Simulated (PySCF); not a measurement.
**C₂H₉O₂Si₂ (SMILES C[Si]([O])(O)C[SiH3]) (doublet): density, localisation and related maps**

Input file:

```
{"job": {"kind": "epr"}, "charge": 0, "multiplicity": 2}
Si    -0.037470    -0.916250    -0.551782
C     -1.818578    -1.197946    -0.114130
C      0.949699    -0.052983     0.796557
Si     0.846331     1.824385     0.646838
O     -0.059177    -0.026891    -1.958026
O      0.847583    -2.334511    -0.681003
H     -2.328304    -1.758426    -0.912013
H     -2.333906    -0.231813    -0.000032
H     -1.907405    -1.763809     0.824400
H      2.010169    -0.352337     0.744536
H      0.570110    -0.378303     1.779191
H      1.594869     2.291560    -0.558556
H      1.446675     2.471429     1.854464
H     -0.577336     2.263011     0.531484
H      0.785845     0.137339    -2.386972
```

Run with:

```sh
OMP_NUM_THREADS=1 python cluster_run.py task.json out
```

Geometry: PBE0-D3(BJ)/def2-SVP.

These are results of PySCF, UKS B3LYP, IGLO-III on C O Si, pcH-1 on H, non-relativistic, mean-field spin-orbit, GIAO, not measurements.

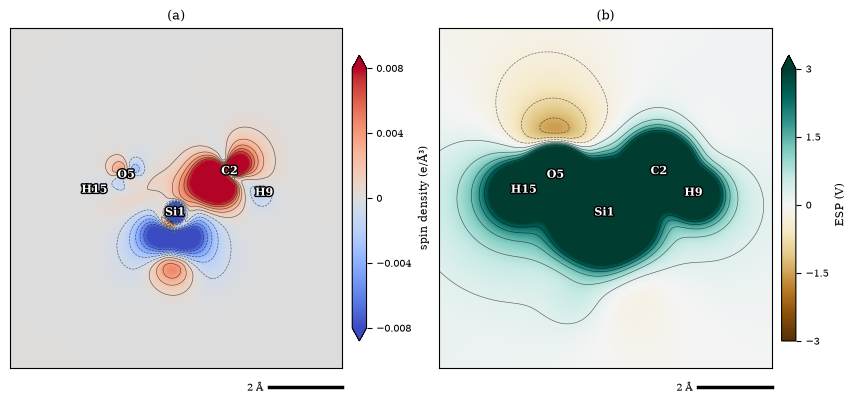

Figure 1. (a) spin density (α minus β); (b) electrostatic potential on the plane of atoms C2, Si1 and O5.

Question: What does the map show?

Answer:
- The section cuts through Si, C, O and H sites.
- The unpaired spin (1 electron) lies mostly on O6 (about 0.8) and C3 (about 0.1), in electrons by Hirshfeld's partition.
- In this plane, outside the dense part of the molecule, the potential is most negative (−1.5 V) near O5.

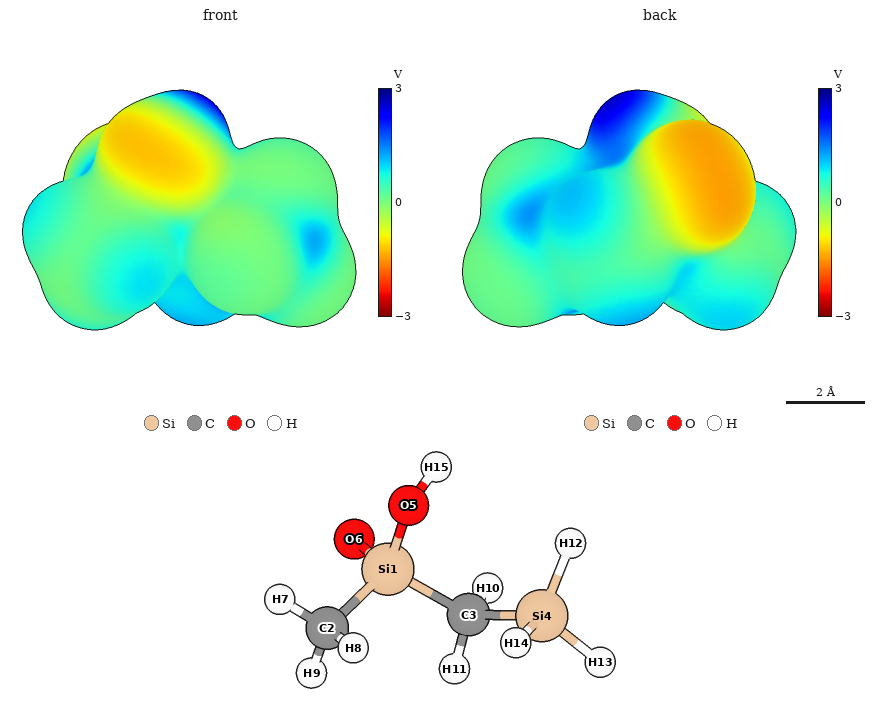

Figure 2. The electrostatic potential painted on the density surface at 0.002 e/bohr³, seen from the front and from behind; red is negative and blue positive. The bare structure is drawn below in the same view.

Question: Where is the surface potential most negative and most positive?

Answer: The most negative region (about −1.4 V, or −32 kcal/mol for a unit charge) lies over O6, the most positive (about +2.5 V, or +58 kcal/mol for a unit charge) over H15. O6 is a likely acceptor of a hydrogen bond.

The PySCF run behind this (15 atoms in its input) took 98 s on one thread of Arm Neoverse V1, with a peak memory of 1.3 GiB. The host was shared, so the time is rough.
